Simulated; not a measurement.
## Geometry relaxation of GaPCO (part 1 of 2)

- system: GaPCO (slab, 4 atoms in the cell)
- method: DFT PBE+D3(BJ), scalar-relativistic, plane waves, PAW, PAW set soft_1, no spin polarisation

The input holds or restrains some coordinates. Forces given for the steps count only the free coordinates.

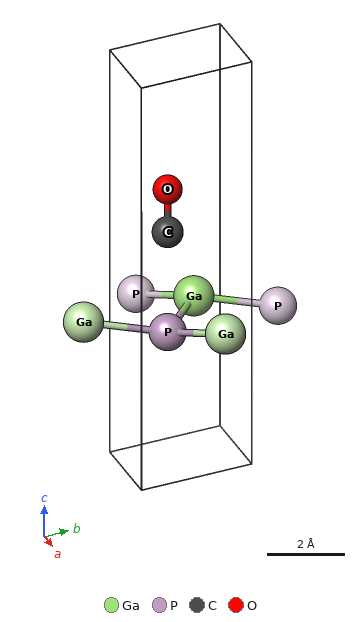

The starting structure (ball-and-stick view of the cell of the calculation, with the vacuum cut short, seen slightly off an axis; neighbours outside the cell are drawn fainter). An atom can appear more than once, as a periodic image.

The input:
```yaml
crystal:
  lattice:
    - [3.8812079124, 0.0, 0.0]
    - [-1.9406039562, 3.3612246495, 0.0]
    - [0.0, 0.0, 17.0468048773]
  atoms:
    - { symbol: Ga, position: [0.3333333333, 0.6666666667, 0.2579254534] }
    - { symbol: P, position: [0.6666666667, 0.3333333333, 0.234648078] }
    - { symbol: C, position: [0.6666666667, 1.3333333333, 0.3928480983] }
    - { symbol: O, position: [0.6666666667, 1.3333333333, 0.4603094207] }
basis:
  ecutwfc: 420
kpoints:
  mp_grid: { grid: [9, 9, 1] }
hamiltonian:
  xc: pbe
  pseudopotentials: { kind: paw, paw: { folder: soft_1 } }
  dispersion: d3bj
scf:
  occupations: { method: gaussian, width: 0.05 }
output:
  forces: true
  eigenvalues: true
relax:
  adjacent_minimum: "off"
  f_tol: 0.025
  max_steps: 16
  constraints: [{ sites: [0, 1] }, { sites: [2, 3], fix: xy }]
efield:
  axis: 3
  dipole_correction: true
  ramp_width: 0.04
```

Command:
```bash
dft run input.yaml --threads 1 --pin off --max-ram 3072MiB --backend cpu --events-out ev --progress --plain --runs-dir out
```

Output:
```
Engine: dft, x86_64-unknown-linux-gnu
Pseudopotentials: kind: paw
Pseudopotential: Ga, paw, valence charge 13, recommended cutoff 420 eV (normal), [file]
Pseudopotential: P, paw, valence charge 5, recommended cutoff 420 eV (normal), [file]
Pseudopotential: C, paw, valence charge 4, recommended cutoff 420 eV (normal), [file]
Pseudopotential: O, paw, valence charge 6, recommended cutoff 420 eV (normal), [file]
Functional definition: PBE
  parameter kappa = 0.804
  parameter beta = 0.06672455060314922
  exchange = pbe_x(kappa = kappa, mu = beta*pi^2/3)
  correlation = pbe_c(beta = beta)
Crystal: 4 atoms, lattice volume = 222.386 Å³
Basis set: ecut = 420 eV, 4377 PW (Γ), exchange–correlation on 54×54×240 points (8 copies of the dense FFT grid, shifted against one another)
Bands: 18, of which v1, the nominal top of the filled ones, is band 14 counted from 1 (13 counted from 0)
Symmetry: 6 space group operations
Space group: P3m1 (ITA 156), of the structure as read, at distance tolerance 6.1e-5 Å
k-points: 12 of 81 (time reversal used)
Non-local potential: Ga, projectors of the file, l = 0: 2, l = 1: 2, l = 2: 3, l = 3: 1
Non-local potential: P, projectors of the file, l = 0: 2, l = 1: 2, l = 2: 1
Non-local potential: C, projectors of the file, l = 0: 2, l = 1: 2, l = 2: 1
Non-local potential: O, projectors of the file, l = 0: 2, l = 1: 2, l = 2: 1
PAW form: soft (Blöchl's): semilocal exchange-correlation on the pseudo side does not see the compensation charge
PAW one-centre angular grid: Ga, 590 points (default); XC on 64 Gauss nodes
PAW one-centre angular grid: P, 110 points (default); XC on 64 Gauss nodes
PAW one-centre angular grid: C, 110 points (default); XC on 64 Gauss nodes
PAW one-centre angular grid: O, 110 points (default); XC on 64 Gauss nodes
Initial density: superposition of atomic densities (neutral atoms: chi_scale 0, normalization atom)
Initial wavefunctions: pseudopotential atomic-orbital guess
Functional: x = pbe(κ = 0.804, μ = 0.2195149727645171), c = pbe(β = 0.06672455060314922)
SCF iter   1: F=—  HF=-5355.929846 eV  |F-HF|=—  |Δ(HF+E_count)|=         —  Δρ=4.50e-2  dr2=4.37e0  ethr=3.10e-3  p=0.000 e·Å  D=1.87e-6 V/Å  ΔV_dip=-0.00 eV  dr2_dipole=4.90e-2  V_vac-E_F(+/−)=5.84/5.84 eV  ⟨swp⟩=7.4  Hψ=1422  notcnv=0
efield: sawtooth ramp at fractional position 0.8275 (placed from the atoms, in the widest stretch of the axis that holds none; the zero of the levels goes with the place), width 0.0400; the density the first Hamiltonian is built on has a dipole p = 0.000 e·Å; the dipole correction subtracts the counter field D = 1.87e-6 V/Å, which shifts the + side's vacuum level by -0.00 eV against the − side's; the planar-averaged density in the ramp window peaks in size at 5.9e-6 e/Å³
preconditioner: auto → Resta (q_TF=auto, 1.932 Å⁻¹)  ε∞=2.1  [insulator: Δε(μ)=1.013 eV  Ē_g=11.899 eV  σ=0.050 eV  W_gap=1.00  n_scr=28 (ndim 8)  ℏωp=12.7 eV  f_vac=0.591  D(μ)=0.00/eV (n_scr^D=0)  ε∞_Penn≈2.1  vacuum switching on, ρ_ref=1.0e-2 e/Å³]
SCF iter   2: F=—  HF=-5354.933429 eV  |F-HF|=—  |Δ(HF+E_count)|=   9.96e-1  Δρ=2.34e-2  dr2=1.12e0  ethr=3.10e-3  p=0.077 e·Å  D=6.29e-2 V/Å  ΔV_dip=-1.07 eV  dr2_dipole=1.03e-2  V_vac-E_F(+/−)=4.78/5.86 eV  ⟨swp⟩=3.0  Hψ=576  notcnv=0
preconditioner: auto → LDOS  [insulator: Δε(μ)=0.129 eV  Ē_g=12.077 eV  σ=0.050 eV  W_gap=0.93  n_scr=28 (ndim 8)  ℏωp=12.7 eV  f_vac=0.598  D(μ)=0.21/eV (n_scr^D=2)  ε∞_Penn≈2.1  β→1.0]
SCF iter   3: F=—  HF=-5354.730205 eV  |F-HF|=—  |Δ(HF+E_count)|=   2.03e-1  Δρ=7.22e-3  dr2=1.74e-1  ethr=3.10e-3  p=0.067 e·Å  D=5.44e-2 V/Å  ΔV_dip=-0.93 eV  dr2_dipole=7.06e-5  V_vac-E_F(+/−)=4.18/5.10 eV  ⟨swp⟩=2.8  Hψ=470  notcnv=0
SCF iter   4: F=—  HF=-5354.705120 eV  |F-HF|=—  |Δ(HF+E_count)|=   2.51e-2  Δρ=2.46e-3  dr2=2.15e-2  ethr=6.23e-4  p=0.055 e·Å  D=4.45e-2 V/Å  ΔV_dip=-0.76 eV  dr2_dipole=5.78e-4  V_vac-E_F(+/−)=4.46/5.22 eV  ⟨swp⟩=3.2  Hψ=513  notcnv=0
SCF iter   5: F=—  HF=-5354.701977 eV  |F-HF|=—  |Δ(HF+E_count)|=   3.14e-3  Δρ=8.17e-4  dr2=1.40e-3  ethr=7.68e-5  p=0.057 e·Å  D=4.61e-2 V/Å  ΔV_dip=-0.79 eV  dr2_dipole=1.77e-6  V_vac-E_F(+/−)=4.43/5.21 eV  ⟨swp⟩=2.1  Hψ=278  notcnv=0
SCF iter   6: F=—  HF=-5354.701825 eV  |F-HF|=—  |Δ(HF+E_count)|=   1.51e-4  Δρ=1.51e-4  dr2=4.04e-5  ethr=4.99e-6  p=0.057 e·Å  D=4.63e-2 V/Å  ΔV_dip=-0.79 eV  dr2_dipole=2.37e-8  V_vac-E_F(+/−)=4.41/5.20 eV  ⟨swp⟩=2.2  Hψ=372  notcnv=0
SCF iter   7: F=-5354.701848 eV  HF=-5354.701854 eV  |F-HF|=6.39e-6  |Δ(HF+E_count)|=   2.91e-5  Δρ=5.68e-5  dr2=8.21e-6  ethr=5.58e-8  p=0.057 e·Å  D=4.63e-2 V/Å  ΔV_dip=-0.79 eV  dr2_dipole=1.73e-7  V_vac-E_F(+/−)=4.41/5.20 eV  ⟨swp⟩=9.2  Hψ=1277  notcnv=0
SCF 1 converged in 7 iterations: F = -5354.701848 eV  dr2 = 8.21e-6
  greatest PAW one-centre occupation: 0.994 electrons in one spin orbital (limit 2), on the Ga atom at site 0 (counted from 0), in its partial waves of l = 2
relax step   1: F+E_penalty+E_count = -5354.70184800 eV  Δ(F+E_penalty+E_count) = +0.000e0 eV  max|allowed force component| = 2.824e0 eV/Å  Δτ_max = 0.0000 Å  (7 SCF iters, dr2 threshold 1.56e-5 eV, accepted)
Initial density: handed on by an earlier stage of this run
Initial wavefunctions: those handed on with the density
iter 1 solved again at ethr=1.11e-3 eV; its pass at ethr=3.10e-3 eV (dr2=3.11e-1 eV) is discarded
SCF iter   1: F=—  HF=-5355.089756 eV  |F-HF|=—  |Δ(HF+E_count)|=         —  Δρ=2.28e-2  dr2=3.20e-1  ethr=1.11e-3  p=0.057 e·Å  D=4.63e-2 V/Å  ΔV_dip=-0.79 eV  dr2_dipole=1.62e-3  V_vac-E_F(+/−)=4.48/5.27 eV  ⟨swp⟩=1.0  Hψ=1250  notcnv=0
efield: sawtooth ramp at fractional position 0.8275 (handed on by an earlier solve), width 0.0400; the density the first Hamiltonian is built on has a dipole p = 0.057 e·Å; the dipole correction subtracts the counter field D = 4.63e-2 V/Å, which shifts the + side's vacuum level by -0.79 eV against the − side's; the planar-averaged density in the ramp window peaks in size at 6.4e-6 e/Å³
preconditioner: auto → Resta (q_TF=auto, 1.932 Å⁻¹)  ε∞=2.1  [insulator: Δε(μ)=0.699 eV  Ē_g=12.118 eV  σ=0.050 eV  W_gap=1.00  n_scr=28 (ndim 8)  ℏωp=12.7 eV  f_vac=0.596  D(μ)=0.00/eV (n_scr^D=0)  ε∞_Penn≈2.1  vacuum switching on, ρ_ref=1.1e-2 e/Å³]
SCF iter   2: F=—  HF=-5355.064068 eV  |F-HF|=—  |Δ(HF+E_count)|=   2.57e-2  Δρ=1.17e-2  dr2=1.01e-1  ethr=1.11e-3  p=0.072 e·Å  D=5.83e-2 V/Å  ΔV_dip=-0.99 eV  dr2_dipole=3.28e-4  V_vac-E_F(+/−)=4.34/5.34 eV  ⟨swp⟩=2.1  Hψ=454  notcnv=0
SCF iter   3: F=—  HF=-5355.062909 eV  |F-HF|=—  |Δ(HF+E_count)|=   1.16e-3  Δρ=6.27e-3  dr2=5.26e-2  ethr=3.61e-4  p=0.083 e·Å  D=6.73e-2 V/Å  ΔV_dip=-1.15 eV  dr2_dipole=3.81e-4  V_vac-E_F(+/−)=4.11/5.26 eV  ⟨swp⟩=2.3  Hψ=385  notcnv=0
SCF iter   4: F=—  HF=-5355.056142 eV  |F-HF|=—  |Δ(HF+E_count)|=   6.77e-3  Δρ=8.36e-4  dr2=2.56e-3  ethr=1.88e-4  p=0.076 e·Å  D=6.16e-2 V/Å  ΔV_dip=-1.05 eV  dr2_dipole=5.63e-4  V_vac-E_F(+/−)=4.18/5.23 eV  ⟨swp⟩=2.0  Hψ=489  notcnv=0
SCF iter   5: F=—  HF=-5355.055749 eV  |F-HF|=—  |Δ(HF+E_count)|=   3.93e-4  Δρ=3.54e-4  dr2=2.01e-4  ethr=9.14e-6  p=0.082 e·Å  D=6.68e-2 V/Å  ΔV_dip=-1.14 eV  dr2_dipole=2.48e-5  V_vac-E_F(+/−)=4.13/5.26 eV  ⟨swp⟩=2.0  Hψ=244  notcnv=0
SCF iter   6: F=-5355.055753 eV  HF=-5355.055757 eV  |F-HF|=4.57e-6  |Δ(HF+E_count)|=   8.37e-6  Δρ=9.28e-5  dr2=1.28e-5  ethr=3.57e-7  p=0.080 e·Å  D=6.53e-2 V/Å  ΔV_dip=-1.11 eV  dr2_dipole=1.32e-7  V_vac-E_F(+/−)=4.14/5.26 eV  ⟨swp⟩=6.2  Hψ=1165  notcnv=0
SCF 2 converged in 6 iterations: F = -5355.055753 eV  dr2 = 1.28e-5
[... from here on the iterations of each SCF are left out, up to the last one ...]
relax step   2: F+E_penalty+E_count = -5355.05575276 eV  Δ(F+E_penalty+E_count) = -3.539e-1 eV  max|allowed force component| = 9.658e-1 eV/Å  Δτ_max = 0.1948 Å  (6 SCF iters, dr2 threshold 1.00e-4 eV, accepted)
efield: sawtooth ramp at fractional position 0.8275 (handed on by an earlier solve), width 0.0400; the density the first Hamiltonian is built on has a dipole p = 0.080 e·Å; the dipole correction subtracts the counter field D = 6.53e-2 V/Å, which shifts the + side's vacuum level by -1.11 eV against the − side's; the planar-averaged density in the ramp window peaks in size at 5.8e-6 e/Å³
preconditioner: auto → Resta (q_TF=auto, 1.932 Å⁻¹)  ε∞=2.1  [insulator: Δε(μ)=0.843 eV  Ē_g=12.089 eV  σ=0.050 eV  W_gap=1.00  n_scr=28 (ndim 8)  ℏωp=12.7 eV  f_vac=0.587  D(μ)=0.00/eV (n_scr^D=0)  ε∞_Penn≈2.1  vacuum switching on, ρ_ref=1.1e-2 e/Å³]
SCF 3 converged in 7 iterations: F = -5355.298742 eV  dr2 = 2.32e-6
relax step   3: F+E_penalty+E_count = -5355.29874245 eV  Δ(F+E_penalty+E_count) = -2.430e-1 eV  max|allowed force component| = 6.315e-1 eV/Å  Δτ_max = 0.1966 Å  (7 SCF iters, dr2 threshold 5.83e-5 eV, accepted)
efield: sawtooth ramp at fractional position 0.8275 (handed on by an earlier solve), width 0.0400; the density the first Hamiltonian is built on has a dipole p = 0.089 e·Å; the dipole correction subtracts the counter field D = 7.26e-2 V/Å, which shifts the + side's vacuum level by -1.24 eV against the − side's; the planar-averaged density in the ramp window peaks in size at 5.9e-6 e/Å³
preconditioner: auto → Resta (q_TF=auto, 1.932 Å⁻¹)  ε∞=2.1  [insulator: Δε(μ)=0.983 eV  Ē_g=12.058 eV  σ=0.050 eV  W_gap=1.00  n_scr=28 (ndim 8)  ℏωp=12.7 eV  f_vac=0.579  D(μ)=0.00/eV (n_scr^D=0)  ε∞_Penn≈2.1  vacuum switching on, ρ_ref=1.1e-2 e/Å³]
SCF 4 converged in 6 iterations: F = -5355.455690 eV  dr2 = 8.87e-6
relax step   4: F+E_penalty+E_count = -5355.45568999 eV  Δ(F+E_penalty+E_count) = -1.569e-1 eV  max|allowed force component| = 5.703e-1 eV/Å  Δτ_max = 0.1949 Å  (6 SCF iters, dr2 threshold 4.67e-5 eV, accepted)
efield: sawtooth ramp at fractional position 0.8275 (handed on by an earlier solve), width 0.0400; the density the first Hamiltonian is built on has a dipole p = 0.093 e·Å; the dipole correction subtracts the counter field D = 7.53e-2 V/Å, which shifts the + side's vacuum level by -1.28 eV against the − side's; the planar-averaged density in the ramp window peaks in size at 6.0e-6 e/Å³
preconditioner: auto → Resta (q_TF=auto, 1.932 Å⁻¹)  ε∞=2.1  [insulator: Δε(μ)=1.069 eV  Ē_g=11.972 eV  σ=0.050 eV  W_gap=1.00  n_scr=28 (ndim 8)  ℏωp=12.7 eV  f_vac=0.571  D(μ)=0.00/eV (n_scr^D=0)  ε∞_Penn≈2.1  vacuum switching on, ρ_ref=1.0e-2 e/Å³]
SCF 5 converged in 6 iterations: F = -5355.547590 eV  dr2 = 8.62e-6
relax step   5: F+E_penalty+E_count = -5355.54758988 eV  Δ(F+E_penalty+E_count) = -9.190e-2 eV  max|allowed force component| = 1.322e0 eV/Å  Δτ_max = 0.2000 Å  (6 SCF iters, dr2 threshold 1.00e-4 eV, accepted)
efield: sawtooth ramp at fractional position 0.8275 (handed on by an earlier solve), width 0.0400; the density the first Hamiltonian is built on has a dipole p = 0.087 e·Å; the dipole correction subtracts the counter field D = 7.06e-2 V/Å, which shifts the + side's vacuum level by -1.20 eV against the − side's; the planar-averaged density in the ramp window peaks in size at 5.7e-6 e/Å³
preconditioner: auto → Resta (q_TF=auto, 1.932 Å⁻¹)  ε∞=2.1  [insulator: Δε(μ)=1.189 eV  Ē_g=11.964 eV  σ=0.050 eV  W_gap=1.00  n_scr=28 (ndim 8)  ℏωp=12.7 eV  f_vac=0.563  D(μ)=0.00/eV (n_scr^D=0)  ε∞_Penn≈2.1  vacuum switching on, ρ_ref=1.0e-2 e/Å³]
SCF 6 converged in 6 iterations: F = -5355.606713 eV  dr2 = 2.06e-6
relax step   6: F+E_penalty+E_count = -5355.60671327 eV  Δ(F+E_penalty+E_count) = -5.912e-2 eV  max|allowed force component| = 1.130e0 eV/Å  Δτ_max = 0.1950 Å  (6 SCF iters, dr2 threshold 1.00e-4 eV, accepted)
efield: sawtooth ramp at fractional position 0.8275 (handed on by an earlier solve), width 0.0400; the density the first Hamiltonian is built on has a dipole p = 0.088 e·Å; the dipole correction subtracts the counter field D = 7.13e-2 V/Å, which shifts the + side's vacuum level by -1.22 eV against the − side's; the planar-averaged density in the ramp window peaks in size at 5.9e-6 e/Å³
preconditioner: auto → Resta (q_TF=auto, 1.932 Å⁻¹)  ε∞=2.1  [insulator: Δε(μ)=1.304 eV  Ē_g=11.994 eV  σ=0.050 eV  W_gap=1.00  n_scr=28 (ndim 8)  ℏωp=12.7 eV  f_vac=0.559  D(μ)=0.00/eV (n_scr^D=0)  ε∞_Penn≈2.1  vacuum switching on, ρ_ref=1.0e-2 e/Å³]
SCF 7 converged in 6 iterations: F = -5355.643610 eV  dr2 = 5.59e-6
relax step   7: F+E_penalty+E_count = -5355.64361038 eV  Δ(F+E_penalty+E_count) = -3.690e-2 eV  max|allowed force component| = 2.574e-1 eV/Å  Δτ_max = 0.2000 Å  (6 SCF iters, dr2 threshold 1.00e-4 eV, accepted)
efield: sawtooth ramp at fractional position 0.8275 (handed on by an earlier solve), width 0.0400; the density the first Hamiltonian is built on has a dipole p = 0.091 e·Å; the dipole correction subtracts the counter field D = 7.41e-2 V/Å, which shifts the + side's vacuum level by -1.26 eV against the − side's; the planar-averaged density in the ramp window peaks in size at 5.9e-6 e/Å³
preconditioner: auto → Resta (q_TF=auto, 1.932 Å⁻¹)  ε∞=2.1  [insulator: Δε(μ)=1.388 eV  Ē_g=12.010 eV  σ=0.050 eV  W_gap=1.00  n_scr=28 (ndim 8)  ℏωp=12.7 eV  f_vac=0.555  D(μ)=0.00/eV (n_scr^D=0)  ε∞_Penn≈2.1  vacuum switching on, ρ_ref=1.0e-2 e/Å³]
SCF 8 converged in 7 iterations: F = -5355.659458 eV  dr2 = 3.06e-7
relax step   8: F+E_penalty+E_count = -5355.65945787 eV  Δ(F+E_penalty+E_count) = -1.585e-2 eV  max|allowed force component| = 2.650e-1 eV/Å  Δτ_max = 0.1950 Å  (7 SCF iters, dr2 threshold 4.14e-6 eV, accepted)
efield: sawtooth ramp at fractional position 0.8275 (handed on by an earlier solve), width 0.0400; the density the first Hamiltonian is built on has a dipole p = 0.092 e·Å; the dipole correction subtracts the counter field D = 7.49e-2 V/Å, which shifts the + side's vacuum level by -1.28 eV against the − side's; the planar-averaged density in the ramp window peaks in size at 5.8e-6 e/Å³
preconditioner: auto → Resta (q_TF=auto, 1.932 Å⁻¹)  ε∞=2.1  [insulator: Δε(μ)=1.434 eV  Ē_g=11.997 eV  σ=0.050 eV  W_gap=1.00  n_scr=28 (ndim 8)  ℏωp=12.7 eV  f_vac=0.553  D(μ)=0.00/eV (n_scr^D=0)  ε∞_Penn≈2.1  vacuum switching on, ρ_ref=1.0e-2 e/Å³]
SCF 9 converged in 6 iterations: F = -5355.665109 eV  dr2 = 1.23e-6
relax step   9: F+E_penalty+E_count = -5355.66510915 eV  Δ(F+E_penalty+E_count) = -5.651e-3 eV  max|allowed force component| = 2.392e-1 eV/Å  Δτ_max = 0.1523 Å  (6 SCF iters, dr2 threshold 4.39e-6 eV, accepted)
efield: sawtooth ramp at fractional position 0.8275 (handed on by an earlier solve), width 0.0400; the density the first Hamiltonian is built on has a dipole p = 0.092 e·Å; the dipole correction subtracts the counter field D = 7.46e-2 V/Å, which shifts the + side's vacuum level by -1.27 eV against the − side's; the planar-averaged density in the ramp window peaks in size at 6.2e-6 e/Å³
preconditioner: auto → Resta (q_TF=auto, 1.932 Å⁻¹)  ε∞=2.1  [insulator: Δε(μ)=1.456 eV  Ē_g=11.979 eV  σ=0.050 eV  W_gap=1.00  n_scr=28 (ndim 8)  ℏωp=12.7 eV  f_vac=0.552  D(μ)=0.00/eV (n_scr^D=0)  ε∞_Penn≈2.1  vacuum switching on, ρ_ref=1.0e-2 e/Å³]
SCF 10 converged in 5 iterations: F = -5355.666920 eV  dr2 = 1.21e-5
relax step  10: F+E_penalty+E_count = -5355.66691963 eV  Δ(F+E_penalty+E_count) = -1.810e-3 eV  max|allowed force component| = 6.515e-2 eV/Å  Δτ_max = 0.1096 Å  (5 SCF iters, dr2 threshold 4.66e-5 eV, accepted)
efield: sawtooth ramp at fractional position 0.8275 (handed on by an earlier solve), width 0.0400; the density the first Hamiltonian is built on has a dipole p = 0.090 e·Å; the dipole correction subtracts the counter field D = 7.35e-2 V/Å, which shifts the + side's vacuum level by -1.25 eV against the − side's; the planar-averaged density in the ramp window peaks in size at 4.9e-6 e/Å³
preconditioner: auto → Resta (q_TF=auto, 1.932 Å⁻¹)  ε∞=2.1  [insulator: Δε(μ)=1.474 eV  Ē_g=11.966 eV  σ=0.050 eV  W_gap=1.00  n_scr=28 (ndim 8)  ℏωp=12.7 eV  f_vac=0.552  D(μ)=0.00/eV (n_scr^D=0)  ε∞_Penn≈2.1  vacuum switching on, ρ_ref=1.0e-2 e/Å³]
SCF 11 converged in 6 iterations: F = -5355.667135 eV  dr2 = 3.28e-8
```

The PBE+D3(BJ) relaxation behind this (4 atoms in its input) took 54 s of wall time on one thread of Intel Xeon Platinum 8488C (Sapphire Rapids), with a peak memory of 0.47 GiB. The host was shared, and the program was a development build.
